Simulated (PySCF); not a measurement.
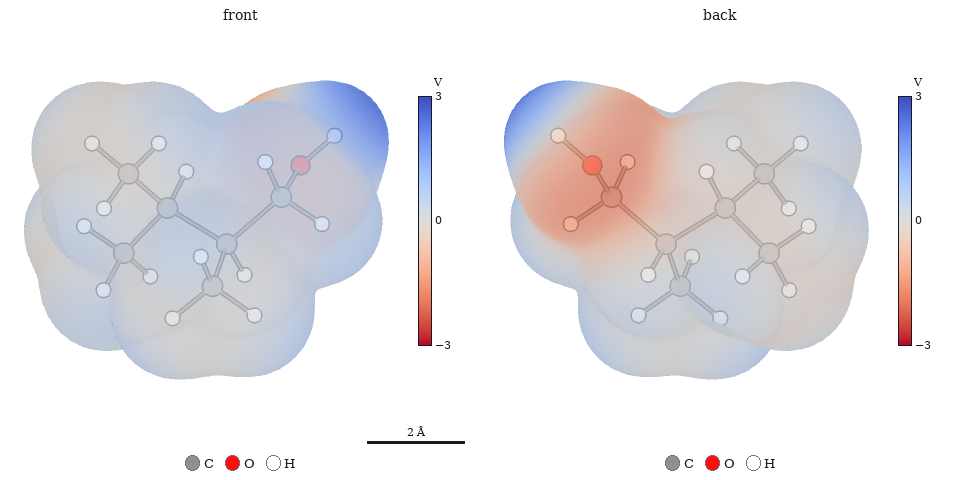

*C$_{6}$H$_{14}$O. The molecular electrostatic potential painted on the density surface at 0.002 e/bohr³, seen from the front and from behind; red is negative and blue positive.*

Geometry: GFN2-xTB.

Computed with PySCF 2.14.0, PBE0/pcSseg-1, SCF density, gas phase, non-relativistic.

| atom | x (Å) | y (Å) | z (Å) |
| --- | --- | --- | --- |
| C | -1.1692 | 0.8947 | 1.0364 |
| C | -0.7560 | 0.3309 | -0.3216 |
| C | -1.8650 | -0.5692 | -0.8634 |
| C | 0.5961 | -0.4098 | -0.2957 |
| C | 0.7351 | -1.4080 | 0.8503 |
| C | 1.7621 | 0.5838 | -0.2602 |
| O | 1.7333 | 1.3706 | -1.4330 |
| H | -0.3762 | 1.4947 | 1.4752 |
| H | -2.0441 | 1.5305 | 0.9177 |
| H | -1.4238 | 0.0951 | 1.7281 |
| H | -0.6291 | 1.1652 | -1.0189 |
| H | -1.6074 | -0.9469 | -1.8502 |
| H | -2.0362 | -1.4167 | -0.2032 |
| H | -2.7953 | -0.0110 | -0.9435 |
| H | 0.6815 | -0.9501 | -1.2447 |
| H | -0.1072 | -2.0935 | 0.8663 |
| H | 1.6447 | -1.9930 | 0.7297 |
| H | 0.7868 | -0.8956 | 1.8077 |
| H | 2.7088 | 0.0262 | -0.2013 |
| H | 1.6896 | 1.2218 | 0.6320 |
| H | 2.4628 | 1.9972 | -1.4084 |

Where is the surface potential most negative and most positive?

The most negative region (about −1.7 V) lies over O7, the most positive (about +2.2 V) over H21. O7 is a likely acceptor of a hydrogen bond.

How polar is the molecule by this calculation?

Its dipole moment is 1.51 D.

Timing: the PBE0/pcSseg-1 NMR shielding run behind this (21 atoms in its input) took 1.7 min (wall time) on one thread (processor not recorded).
